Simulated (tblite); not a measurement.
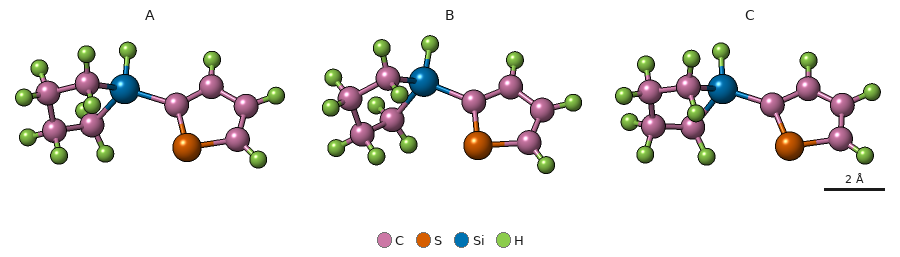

3 geometries from one relaxation of C₈H₁₂SSi, in shuffled order. The picture is a ball-and-stick view, seen at a tilt.

Computed with tblite, GFN2-xTB geometry optimisation, gas phase. 

Order the frames from highest to lowest energy.

Answer. C, A, B. They are steps 0, 40, 86, at +28.2 kcal/mol, +1.46 kcal/mol relative to the last. After 86 geometry steps the energy has fallen by 28.2 kcal/mol. The largest move after the best rigid fit is that of an H atom, 1.10 Å. Largest moves by element: H 1.10 Å, C 0.44 Å, S 0.40 Å, Si 0.28 Å. Near-neighbour distances that change, for instance: C–Si 1.804 → 1.874 Å, C–C 1.343 → 1.410 Å, C–Si 1.851 → 1.908 Å, C–H 1.125 → 1.075 Å. Among the angles between lasting bonds that change: S–C–H 131.9° → 119.5°, S–C–C 98.7° → 110.1°, C–C–S 100.8° → 111.9°.

Timing: the GFN2-xTB geometry optimisation behind this (22 atoms in its input) took 0.8 s of wall time on one thread of Arm Neoverse V2, with a peak memory of 0.18 GiB. The host was shared, so the time is rough.
